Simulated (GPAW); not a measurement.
# Ga₂Pt: crystal density minus free atoms

Ga₂Pt in the cubic space group Fm3̄m, with a = 6.012 Å. The map shows the electron density less that of free, spherical, neutral atoms set at the same places, in a plane through a Pt atom and its nearest Ga neighbour. It comes from a density by PBE in GPAW (a 450 eV cutoff and 7 × 7 × 7 k-points). The geometry is the one relaxed with PBE. Red marks more electrons than in the free atoms, blue fewer; grey discs hide the 0.65 Å about each nucleus in or near the plane. Values under −0.14 e/Å³, found near nuclei, share the last colour.

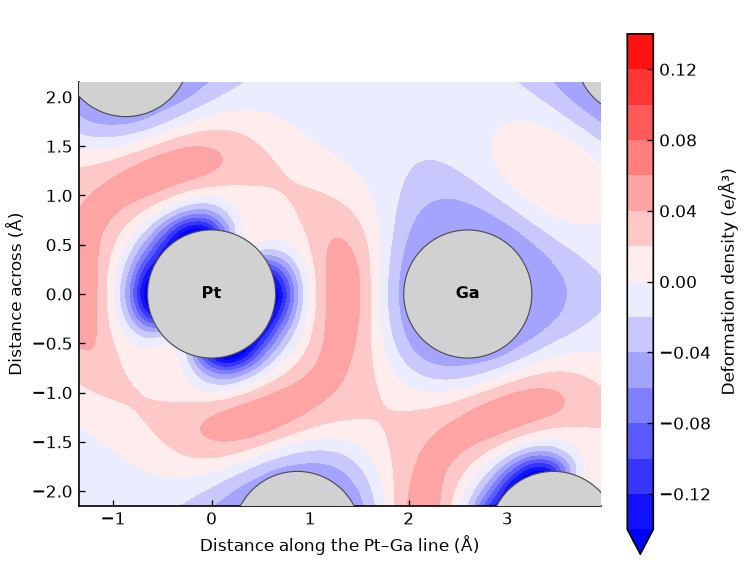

Pt and Ga are 2.60 Å apart, and the deformation density between them is highest about halfway, at 0.061 e/Å³. Counted over the region closer to an atom than to any other, the charges are Pt −0.08 e and Ga +0.04 e (positive where electrons were lost). The run says nothing on whether this crystal structure is the stable one.

Values given without a source come from calculations.

Cost of the run (GPAW, SCF and density, PBE, Ga2Pt, 3 atoms, k-mesh 7×7×7, cutoff 450 eV): 25 s of wall time on 1 thread of Intel Xeon at 2.80GHz (Skylake/Cascade Lake), shared host.
